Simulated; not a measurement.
# Electron–phonon scattering in Mo2W in the C11b ordering

Question: is the lattice of Mo2W in the C11b ordering stable, and if so, what are its coupling constant and resistivity?

Main program and level: unnamed code; DFT PBEsol, scalar-relativistic, plane waves, PAW.

The structure was built from a prototype and need not be the compound's stable phase.

**1. Set-up**

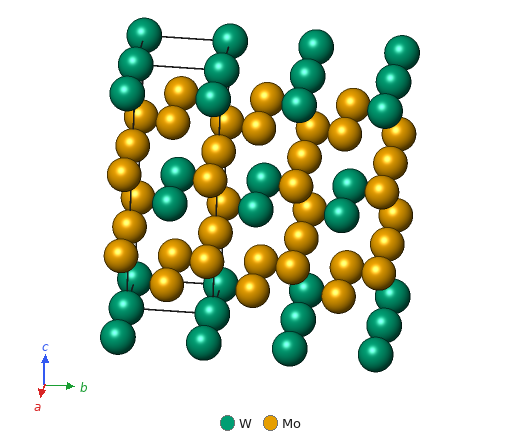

The cell as given, slightly off an axis (tungsten teal, molybdenum orange). 2×3×1 cells are drawn. This picture shows the conventional cell, with its axes. Some periodic images of atoms are drawn too.

**2. Relaxing cell and atoms**

The structure is brought to rest under this functional.

File input.yaml:

```yaml
crystal:
  lattice:
    - [3.15334, 0.0, 0.0]
    - [0.0, 3.15334, 0.0]
    - [1.57667, 1.57667, 4.73001]
  atoms:
    - { symbol: W, position: [0.0, 0.0, 0.0] }
    - { symbol: Mo, position: [0.66666667, 0.66666667, 0.66666667] }
    - { symbol: Mo, position: [0.33333333, 0.33333333, 0.33333333] }
kpoints:
  mp_grid: { grid: [10, 10, 10] }
hamiltonian:
  xc: pbesol
scf:
  occupations: { method: gaussian, width: 0.1 }
output:
  forces: true
  stress: true
  eigenvalues: true
  write_density: true
  write_potential: true
  elf: true
  volumetric_format: npy
relax:
  adjacent_minimum: "off"
  f_tol: 0.005
  max_steps: 80
  cell: { stress_tol: 0.05 }
```

The run is started by

```console
$ dft run input.yaml --threads 4 --pin off --max-ram 8192MiB --backend cpu --events-out ev --progress --plain --runs-dir out
```

Numbers of over 12 decimals in the logs are rounded to 6 here.

The log of the run:

```text
Engine: dft, aarch64-unknown-linux-gnu
Pseudopotentials: kind: paw
Pseudopotential: W, paw, valence charge 14, recommended cutoff 420 eV (normal), W.paw
Pseudopotential: Mo, paw, valence charge 14, recommended cutoff 420 eV (normal), Mo.paw
Functional definition: PBEsol
  exchange = pbesol_x
  correlation = pbesol_c
Crystal: 3 atoms, lattice volume = 47.033 Å³
Basis set: ecut = 420 eV, 915 PW (Γ), exchange–correlation on 48×48×72 points (8 copies of the dense FFT grid, shifted against one another)
Bands: 26, of which v1, the nominal top of the filled ones, is band 21 counted from 1 (20 counted from 0)
Symmetry: 16 space group operations
Space group: I4/mmm (ITA 139), of the structure as read, at distance tolerance 3.6e-5 Å
k-points: 102 of 1000
Non-local potential: W, projectors of the file, l = 0: 3, l = 1: 2, l = 2: 2, l = 3: 1
Non-local potential: Mo, projectors of the file, l = 0: 3, l = 1: 2, l = 2: 2, l = 3: 1
PAW form: soft (Blöchl's): semilocal exchange-correlation on the pseudo side does not see the compensation charge
PAW frozen core: W, regenerated for the run's functional, and the local potential with it (the file was generated under x = pbe(κ = 0.804, μ = 0.219515), c = pbe(β = 0.066725))
PAW frozen core: Mo, regenerated for the run's functional, and the local potential with it (the file was generated under x = pbe(κ = 0.804, μ = 0.219515), c = pbe(β = 0.066725))
PAW one-centre angular grid: W, 590 points (default); XC on 64 Gauss nodes
PAW one-centre angular grid: Mo, 590 points (default); XC on 64 Gauss nodes
Initial density: superposition of atomic densities (neutral atoms: chi_scale 0, normalization atom), corrected by the library's trained network
Initial wavefunctions: pseudopotential atomic-orbital guess
Functional: x = pbesol(κ = 0.804, μ = 0.123457), c = pbesol(β = 0.046)
SCF iter   1: F=—  HF=-20051.516144 eV  |F-HF|=—  |Δ(HF+E_count)|=         —  Δρ=5.29e-3  dr2=1.31e-2  ethr=1.77e-3  ⟨swp⟩=5.0  Hψ=11008  notcnv=0
preconditioner: auto → Kerker (q_TF=auto, 2.677 Å⁻¹)  [metal: Δε(μ)=0.004 eV  Ē_g=4.736 eV  σ=0.100 eV  W_gap=0.02  n_scr=12 (ndim 8)  ℏωp=23.0 eV  f_vac=0.000  D(μ)=1.79/eV (n_scr^D=10)]
SCF iter   2: F=—  HF=-20051.514159 eV  |F-HF|=—  |Δ(HF+E_count)|=   1.99e-3  Δρ=2.68e-3  dr2=2.89e-3  ethr=3.13e-5  ⟨swp⟩=1.1  Hψ=3480  notcnv=0
SCF iter   3: F=—  HF=-20051.513569 eV  |F-HF|=—  |Δ(HF+E_count)|=   5.90e-4  Δρ=3.63e-4  dr2=4.00e-5  ethr=6.89e-6  ⟨swp⟩=2.0  Hψ=3383  notcnv=0
SCF iter   4: F=—  HF=-20051.513557 eV  |F-HF|=—  |Δ(HF+E_count)|=   1.12e-5  Δρ=5.62e-5  dr2=1.18e-6  ethr=9.52e-8  ⟨swp⟩=2.0  Hψ=3431  notcnv=0
iter 5 did not close the SCF: its close was put off for the readings that it lacked (scf_convergence_deferred on its scf_iter line)
SCF iter   5: F=-20051.513557 eV  HF=-20051.513557 eV  |F-HF|=6.29e-9  |Δ(HF+E_count)|=   1.94e-7  Δρ=8.44e-6  dr2=2.55e-8  ethr=2.80e-9  ⟨swp⟩=2.0  Hψ=3479  notcnv=0
SCF iter   6: F=-20051.513557 eV  HF=-20051.513557 eV  |F-HF|=1.27e-10  |Δ(HF+E_count)|=   5.77e-9  Δρ=1.08e-6  dr2=3.87e-10  ethr=6.08e-11  ⟨swp⟩=7.3  Hψ=15424  notcnv=0
SCF 1 converged in 6 iterations: F = -20051.513557 eV  dr2 = 3.87e-10
  greatest PAW one-centre occupation: 1.000 electrons in one spin orbital (limit 2), on the W atom at site 0 (counted from 0), in its partial waves of l = 0
relax step   1: F+E_penalty+E_count = -20051.51355722 eV  Δ(F+E_penalty+E_count) = +0.000e0 eV  max|allowed force component| = 9.628e-3 eV/Å  Δτ_max = 0.0000 Å  P = -4.320 GPa  Ω = 47.033 Å³  (6 SCF iters, dr2 threshold 1.00e-7 eV, accepted)
Crystal: 3 atoms, lattice volume = 44.604 Å³
Basis set: ecut = 420 eV, 891 PW (Γ), exchange–correlation on 48×48×72 points (8 copies of the dense FFT grid, shifted against one another)
Initial density: handed on by an earlier stage of this run
Initial wavefunctions: those handed on with the density
iter 1 solved again at ethr=3.54e-5 eV; its pass at ethr=3.10e-3 eV (dr2=1.49e-2 eV) is discarded
SCF iter   1: F=—  HF=-20051.463309 eV  |F-HF|=—  |Δ(HF+E_count)|=         —  Δρ=4.13e-3  dr2=1.49e-2  ethr=3.54e-5  ⟨swp⟩=1.0  Hψ=15656  notcnv=0
preconditioner: auto → Kerker (q_TF=auto, 2.701 Å⁻¹)  [metal: Δε(μ)=0.009 eV  Ē_g=5.005 eV  σ=0.100 eV  W_gap=0.05  n_scr=10 (ndim 8)  ℏωp=23.6 eV  f_vac=0.000  D(μ)=1.78/eV (n_scr^D=10)]
SCF iter   2: F=—  HF=-20051.462510 eV  |F-HF|=—  |Δ(HF+E_count)|=   7.99e-4  Δρ=2.23e-3  dr2=4.03e-3  ethr=3.54e-5  ⟨swp⟩=1.0  Hψ=2662  notcnv=0
SCF iter   3: F=—  HF=-20051.462204 eV  |F-HF|=—  |Δ(HF+E_count)|=   3.05e-4  Δρ=2.34e-4  dr2=3.55e-5  ethr=9.60e-6  ⟨swp⟩=2.0  Hψ=3093  notcnv=0
SCF iter   4: F=—  HF=-20051.462201 eV  |F-HF|=—  |Δ(HF+E_count)|=   2.99e-6  Δρ=4.03e-5  dr2=7.70e-7  ethr=8.45e-8  ⟨swp⟩=2.1  Hψ=3736  notcnv=0
iter 5 did not close the SCF: its close was put off for the readings that it lacked (scf_convergence_deferred on its scf_iter line)
SCF iter   5: F=-20051.462201 eV  HF=-20051.462201 eV  |F-HF|=2.12e-8  |Δ(HF+E_count)|=   1.21e-7  Δρ=5.82e-6  dr2=3.03e-8  ethr=1.83e-9  ⟨swp⟩=2.0  Hψ=3647  notcnv=0
SCF iter   6: F=-20051.462201 eV  HF=-20051.462201 eV  |F-HF|=4.55e-10  |Δ(HF+E_count)|=   5.48e-9  Δρ=1.54e-6  dr2=9.45e-10  ethr=7.21e-11  ⟨swp⟩=6.1  Hψ=15620  notcnv=0
SCF 2 converged in 6 iterations: F = -20051.462201 eV  dr2 = 9.45e-10
relax step   2: F+E_penalty+E_count = -20051.46220132 eV  Δ(F+E_penalty+E_count) = +5.136e-2 eV  max|allowed force component| = 5.720e-2 eV/Å  Δτ_max = 0.0010 Å  P = +11.850 GPa  Ω = 44.604 Å³  energy of the carried Pulay correction = +5.985e-4 eV  (6 SCF iters, dr2 threshold 3.00e-7 eV, rejected (line search))
Crystal: 3 atoms, lattice volume = 46.357 Å³
iter 1 solved again at ethr=2.28e-5 eV; its pass at ethr=3.10e-3 eV (dr2=9.58e-3 eV) is discarded
SCF iter   1: F=—  HF=-20051.524177 eV  |F-HF|=—  |Δ(HF+E_count)|=         —  Δρ=3.14e-3  dr2=9.58e-3  ethr=2.28e-5  ⟨swp⟩=1.0  Hψ=13871  notcnv=0
preconditioner: auto → Kerker (q_TF=auto, 2.684 Å⁻¹)  [metal: Δε(μ)=0.036 eV  Ē_g=4.796 eV  σ=0.100 eV  W_gap=0.20  n_scr=12 (ndim 8)  ℏωp=23.1 eV  f_vac=0.000  D(μ)=1.86/eV (n_scr^D=12)]
SCF iter   2: F=—  HF=-20051.523645 eV  |F-HF|=—  |Δ(HF+E_count)|=   5.32e-4  Δρ=1.68e-3  dr2=2.57e-3  ethr=2.28e-5  ⟨swp⟩=1.1  Hψ=2663  notcnv=0
SCF iter   3: F=—  HF=-20051.523453 eV  |F-HF|=—  |Δ(HF+E_count)|=   1.92e-4  Δρ=1.78e-4  dr2=1.79e-5  ethr=6.11e-6  ⟨swp⟩=2.0  Hψ=3103  notcnv=0
SCF iter   4: F=—  HF=-20051.523452 eV  |F-HF|=—  |Δ(HF+E_count)|=   6.53e-7  Δρ=3.22e-5  dr2=5.17e-7  ethr=4.27e-8  ⟨swp⟩=3.0  Hψ=4946  notcnv=0
SCF iter   5: F=—  HF=-20051.523452 eV  |F-HF|=—  |Δ(HF+E_count)|=   4.64e-8  Δρ=7.06e-6  dr2=2.72e-8  ethr=1.23e-9  ⟨swp⟩=2.8  Hψ=4674  notcnv=0
SCF iter   6: F=—  HF=-20051.523452 eV  |F-HF|=—  |Δ(HF+E_count)|=   7.77e-9  Δρ=2.02e-6  dr2=2.29e-9  ethr=6.47e-11  ⟨swp⟩=2.1  Hψ=3909  notcnv=0
SCF iter   7: F=—  HF=-20051.523452 eV  |F-HF|=—  |Δ(HF+E_count)|=  5.53e-10  Δρ=3.10e-7  dr2=3.80e-11  ethr=5.44e-12  ⟨swp⟩=2.0  Hψ=3578  notcnv=0
SCF iter   8: F=-20051.523452 eV  HF=-20051.523452 eV  |F-HF|=0.00e0  |Δ(HF+E_count)|=  7.28e-12  Δρ=4.52e-8  dr2=5.37e-13  ethr=1.00e-12  ⟨swp⟩=5.8  Hψ=10966  notcnv=0
SCF 3 converged in 8 iterations: F = -20051.523452 eV  dr2 = 5.37e-13
relax step   3: F+E_penalty+E_count = -20051.52345189 eV  Δ(F+E_penalty+E_count) = -9.895e-3 eV  max|allowed force component| = 1.219e-3 eV/Å  Δτ_max = 0.0000 Å  P = -0.243 GPa  Ω = 46.357 Å³  energy of the carried Pulay correction = +1.634e-4 eV  (8 SCF iters, accepted)
[...]
relax step   4: F+E_penalty+E_count = -20051.52347407 eV  Δ(F+E_penalty+E_count) = -2.219e-5 eV  max|allowed force component| = 1.520e-3 eV/Å  Δτ_max = 0.0000 Å  P = +0.004 GPa  Ω = 46.318 Å³  energy of the carried Pulay correction = +1.729e-4 eV  (6 SCF iters, dr2 threshold 3.00e-7 eV, accepted)
[...]
relax step   5: F+E_penalty+E_count = -20051.52350205 eV  Δ(F+E_penalty+E_count) = -2.798e-5 eV  max|allowed force component| = 8.798e-4 eV/Å  Δτ_max = 0.0000 Å  P = +0.018 GPa  Ω = 46.316 Å³  energy of the carried Pulay correction = +1.735e-4 eV  (6 SCF iters, dr2 threshold 1.06e-7 eV, accepted)
Initial wavefunctions: pseudopotential atomic-orbital guess (no wavefunctions were taken with the density)
iter 1 solved again at ethr=6.45e-9 eV; its pass at ethr=3.10e-3 eV (dr2=2.71e-6 eV) is discarded
SCF iter   1: F=—  HF=-20051.523321 eV  |F-HF|=—  |Δ(HF+E_count)|=         —  Δρ=3.19e-5  dr2=6.51e-8  ethr=6.45e-9  ⟨swp⟩=3.7  Hψ=19009  notcnv=0
SCF iter   2: F=—  HF=-20051.523321 eV  |F-HF|=—  |Δ(HF+E_count)|=   1.10e-7  Δρ=1.69e-5  dr2=1.80e-8  ethr=1.55e-10  ⟨swp⟩=1.4  Hψ=2851  notcnv=0
SCF iter   3: F=—  HF=-20051.523321 eV  |F-HF|=—  |Δ(HF+E_count)|=   3.12e-9  Δρ=6.72e-7  dr2=6.14e-11  ethr=4.28e-11  ⟨swp⟩=2.8  Hψ=4488  notcnv=0
iter 4 did not close the SCF: its close was put off for the readings that it lacked (scf_convergence_deferred on its scf_iter line)
SCF iter   4: F=-20051.523321 eV  HF=-20051.523321 eV  |F-HF|=3.64e-12  |Δ(HF+E_count)|=  7.28e-12  Δρ=1.05e-7  dr2=4.21e-12  ethr=1.00e-12  ⟨swp⟩=1.0  Hψ=2654  notcnv=0
iter 5 did not close the SCF: its close was put off for the readings that it lacked (scf_convergence_deferred on its scf_iter line)
SCF iter   5: F=-20051.523321 eV  HF=-20051.523321 eV  |F-HF|=3.64e-12  |Δ(HF+E_count)|=  7.28e-12  Δρ=2.96e-8  dr2=3.58e-13  ethr=1.00e-12  ⟨swp⟩=1.0  Hψ=2652  notcnv=0
iter 6 did not close the SCF: its close was put off for the readings that it lacked (scf_convergence_deferred on its scf_iter line)
SCF iter   6: F=-20051.523321 eV  HF=-20051.523321 eV  |F-HF|=3.64e-12  |Δ(HF+E_count)|=  7.28e-12  Δρ=6.02e-9  dr2=1.52e-14  ethr=1.00e-12  ⟨swp⟩=1.0  Hψ=2652  notcnv=0
iter 7 did not close the SCF: its close was put off for the readings that it lacked (scf_convergence_deferred on its scf_iter line)
SCF iter   7: F=-20051.523321 eV  HF=-20051.523321 eV  |F-HF|=0.00e0  |Δ(HF+E_count)|=    0.00e0  Δρ=7.59e-10  dr2=2.89e-16  ethr=1.00e-12  ⟨swp⟩=1.0  Hψ=2652  notcnv=0
SCF iter   8: F=-20051.523321 eV  HF=-20051.523321 eV  |F-HF|=3.64e-12  |Δ(HF+E_count)|=  7.28e-12  Δρ=1.71e-10  dr2=8.32e-18  ethr=1.00e-12  ⟨swp⟩=2.2  Hψ=6629  notcnv=0
SCF 6 converged in 8 iterations: F = -20051.523321 eV  dr2 = 8.32e-18
relax step   6: F+E_penalty+E_count = -20051.52332083 eV  Δ(F+E_penalty+E_count) = +1.812e-4 eV  max|allowed force component| = 8.906e-4 eV/Å  Δτ_max = 0.0000 Å  P = +0.019 GPa  Ω = 46.316 Å³  stress off target by 2.38e-2 GPa  SCF on the basis re-selected at this cell (its energy is not comparable with the rows above)  (8 SCF iters)
basis re-selected at this cell: Δ(F+E_penalty+E_count) = +1.812e-4 eV, ΔP = +0.001 GPa vs the last step (what re-selecting the basis moved, of the pressure what is left beyond the Pulay correction that the steps carried, after the strain that the cell walked since its last selection, with what the two solves' SCF thresholds leave and, on support functions, any second-order correction that the steps lacked; it is no m [...]
SCF converged after 8 iterations
Free energy (F): -20051.523321 eV
Harris-Foulkes:  -20051.523321 eV  (|F-HF|=3.64e-12)
Internal energy: -20051.514013 eV  (E = F + TS)
E sigma→0 (E₀):  -20051.518667 eV
Entropy (-TS):   -0.009308 eV (-3.103 meV/atom)
Fermi energy:    21.913906 eV
--- Per-component energies (eV) ---
  E_band       = -178.641081
  E_kinetic    = 1333.774545
  E_local      = -2134.838093  (includes V_loc(G=0)·N_el)
  E_nonlocal   = 292.250639
  E_hartree    = 722.097618
  E_xc         = -630.827607
  E_vxc        = -696.654798  (∫ρ·V_xc dr)
  E_paw        = -14723.695988  (= ΣΔE_a)
  E_vpaw       = -417.368616  (= ΣTr[D̂ρ^β])
  E_aug_tail   = 0.000007  (compensation charges beyond the density's cutoff)
  E_ewald      = -4910.915524
  E_core_change = 0.640391  (= ΣΔE_core)
  E_smearing   = -0.009308  (= −TS)
  E_closure    = -0.000000  (closes the sum)
  Σ components = -20051.523321   (vs F -20051.523321, Δ=0.00e0)
--- Forces (eV/Å), atoms counted from 1 ---
  atom   1  W      0.00000000     0.00000000     0.00000000
  atom   2  Mo     0.00000000     0.00000000    -0.00089058
  atom   3  Mo     0.00000000     0.00000000     0.00089058
  max |Σ_I F_I| component: 0.00e0 eV/Å
--- Stress (GPa, compression-positive) ---
        0.023800       0.000000       0.000000
        0.000000       0.023800       0.000000
        0.000000       0.000000       0.008790
  P = ⅓ Tr σ = 0.0188 GPa (0.188 kbar)
--- Band table (eV; the first three rows and the last of 102) ---
  k-point 0: bands = [... 17 lower, 20.5302, 20.5375, 20.5375, 22.5112, 22.5112, 22.9012, 22.9012, 23.7401, ... 1 higher]
  k-point 1: bands = [... 17 lower, 20.5284, 20.5284, 20.5764, 22.0270, 22.0270, 23.4995, 23.4995, 23.6147, ... 1 higher]
  k-point 2: bands = [... 17 lower, 20.5086, 20.5086, 20.7141, 21.5100, 21.5100, 23.1961, 23.2239, 23.9294, ... 1 higher]
  k-point 101: bands = [... 17 lower, 19.0860, 19.3161, 21.7225, 22.4230, 23.8348, 23.9579, 24.2711, 24.3365, ... 1 higher]
--- Relaxed structure (5 steps of the walk, 4 accepted, 1 SCFs on fresh bases) ---
  F+E_penalty+E_count = -20051.52332083 eV   max|allowed force component| = 8.906e-4 eV/Å   (the final SCF, on the basis selected at the relaxed cell)
  cell:  # Å, volume = 46.3160 Å³
    - [3.137961, 0, 0.0]
    - [0, 3.137961, 0.0]
    - [1.568980, 1.568980, 4.703660]
  atoms:
    - { symbol: W, position: [0, 0, 0.0] }
    - { symbol: Mo, position: [0.666669, 0.666669, 0.666661] }
    - { symbol: Mo, position: [0.333331, 0.333331, 0.333339] }
```

Elapsed: 10 s, on 4 threads of Arm Neoverse V1, shared host; peak memory 0.44 GiB; 39 s of CPU time.

The steps of the relaxation:

```csv
step,energy less that of the first step (eV),largest force component (eV/Å),pressure (GPa),volume (Å³)
1,0.0000,0.0096,-4.32,47.03
2,0.0514,0.0572,11.85,44.60
3,-0.0099,0.0012,-0.24,46.36
4,-0.0099,0.0015,0.00,46.32
5,-0.0099,0.0009,0.02,46.32
6*,-0.0098,0.0009,0.02,46.32
```

Relaxation steps marked * repeat the geometry before them on a plane-wave basis chosen anew for their cell, so energy and pressure can jump there. Relaxation step 2 was tried and not accepted.

Forces are held to the 16 operations that the run works with; a distortion that breaks them can't arise in this run.

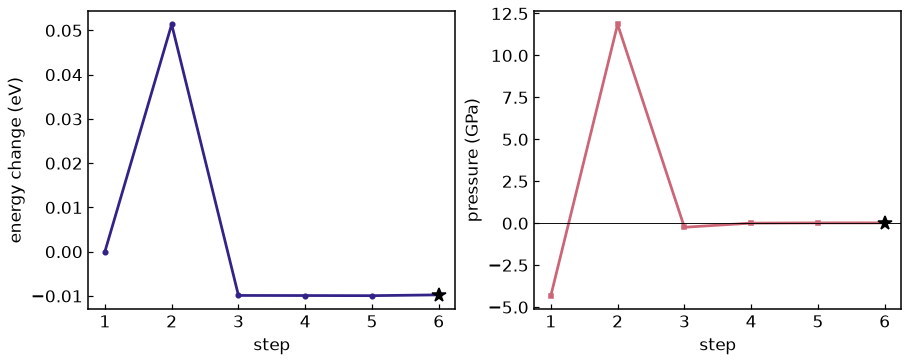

Energy and pressure along the relaxation. Stars mark steps on a basis chosen anew.

| conventional cell, symmetrised | before | after | change |
| --- | --- | --- | --- |
| a (Å) | 3.153 | 3.138 | -0.5 % |
| b (Å) | 3.153 | 3.138 | -0.5 % |
| c (Å) | 9.460 | 9.407 | -0.6 % |
| volume (Å³/atom) | 15.68 | 15.44 | -1.5 % |

The relaxed structure:

```
W Mo
1.0
     3.13796    0.00000    0.00000
     0.00000    3.13796    0.00000
     1.56898    1.56898    4.70366
W Mo
1 2
Direct
  0.00000 0.00000 0.00000
  0.66667 0.66667 0.66666
  0.33333 0.33333 0.33334
```

This step gave:

| Property | Result |
| --- | --- |
| pressure | 0.01880 GPa |
| volume per atom | 15.44 Å³ |
| metallic on mesh | yes |
| gap on the k-mesh | 0 eV |

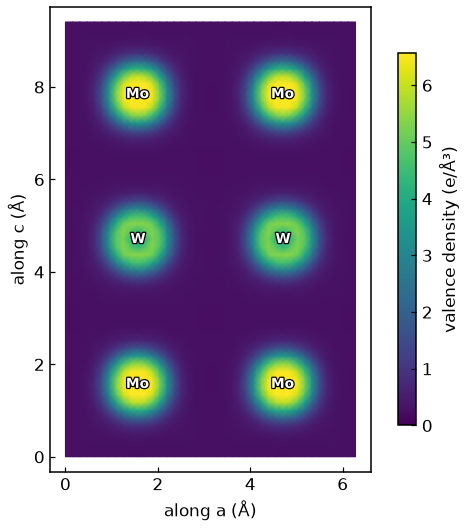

Valence density in the ac plane of the conventional cell at fractional y = 0.000, with atoms of W and Mo within 0.2 Å of it. It is the smooth field of the valence electrons, not physical close to the nuclei. The map starts off the cell's origin, so that atoms lie inside it.

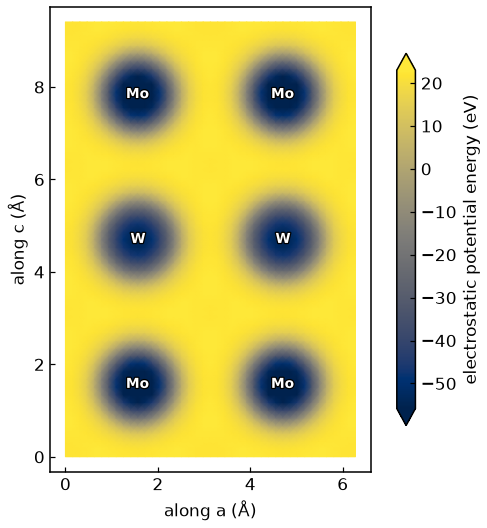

Electrostatic potential energy in the ac plane of the conventional cell at fractional y = 0.000, with atoms of W and Mo within 0.2 Å of it. With pseudopotentials it is smooth inside the atoms' cores, unlike the true potential. The map starts off the cell's origin, so that atoms lie inside it.

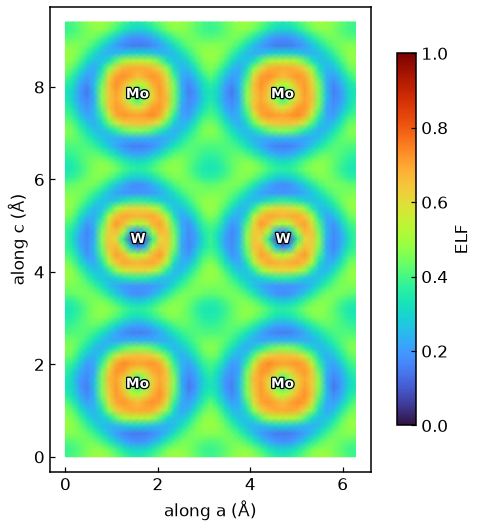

ELF in the ac plane of the conventional cell at fractional y = 0.000, with atoms of W and Mo within 0.2 Å of it. It is the smooth field of the valence electrons, not physical close to the nuclei. The map starts off the cell's origin, so that atoms lie inside it.

The largest force is now 8.9e-4 eV/Å and the largest stress component 0.024 GPa.

**3. Relaxing tightly for phonons**

Phonons are second derivatives about the minimum, so the remaining forces must be small: the thresholds are tightened.

File input.yaml:

```yaml
crystal:
  lattice:
    - [3.1379608747, 0.0, 0.0]
    - [0.0, 3.1379608747, 0.0]
    - [1.5689804374, 1.5689804374, 4.7036602566]
  atoms:
    - { symbol: W, position: [0.0, 0.0, 0.0] }
    - { symbol: Mo, position: [0.6666693989, 0.6666693989, 0.6666612023] }
    - { symbol: Mo, position: [0.3333306011, 0.3333306011, 0.3333387977] }
kpoints:
  mp_grid: { grid: [10, 10, 10] }
hamiltonian:
  xc: pbesol
scf:
  occupations: { method: methfessel_paxton, width: 0.2 }
output:
  forces: true
  stress: true
  eigenvalues: true
relax:
  adjacent_minimum: "off"
  f_tol: 0.001
  max_steps: 60
  cell: { stress_tol: 0.01 }
```

The log of the run:

```text
[the first part of the log is left out]
  E_paw        = -14723.696874  (= ΣΔE_a)
  E_vpaw       = -417.370199  (= ΣTr[D̂ρ^β])
  E_aug_tail   = 0.000007  (compensation charges beyond the density's cutoff)
  E_ewald      = -4910.981290
  E_core_change = 0.640391  (= ΣΔE_core)
  E_smearing   = -0.000223  (= −TS)
  E_closure    = -0.000000  (closes the sum)
  Σ components = -20051.519143   (vs F -20051.519143, Δ=0.00e0)
--- Forces (eV/Å), atoms counted from 1 ---
  atom   1  W     -0.00000000    -0.00000000     0.00000000
[...]
0.000000       0.000000      -0.000350
  P = ⅓ Tr σ = -0.0007 GPa (-0.007 kbar)
--- Band table (eV; the first three rows and the last of 102) ---
[...]
--- Relaxed structure (3 steps of the walk, 2 accepted, 1 SCFs on fresh bases) ---
[...]
cell:  # Å, volume = 46.3141 Å³
    - [3.137828, 0, -1.6677539313767677e-11]
    - [0, 3.137828, -1.6677539311329892e-11]
    - [1.568914, 1.568914, 4.703870]
  atoms:
    - { symbol: W, position: [0, 0, 0] }
    - { symbol: Mo, position: [0.666683, 0.666683, 0.666634] }
    - { symbol: Mo, position: [0.333317, 0.333317, 0.333366] }
```

It took 6.1 s on 4 threads; peak memory 0.43 GiB.

Little changed from the start: no atom moved by 0.005 Å and no cell edge by 0.1 %.

This step gave:

- pressure: -6.75e-4 GPa

The largest force is now 1.3e-4 eV/Å and the largest stress component 8.4e-4 GPa, small enough for phonons.

(Part 1 of 4 ends here.)

[Logs are printed without paths, hosts, clocks, repeated set-up lines and the standing remarks that a program may print on its own settings, such as how far it seeks lower states.]

[Hosts, paths, dates, database ids (printed as entryN), source tags and the programs' standing remarks are cut or masked in the printed files.]
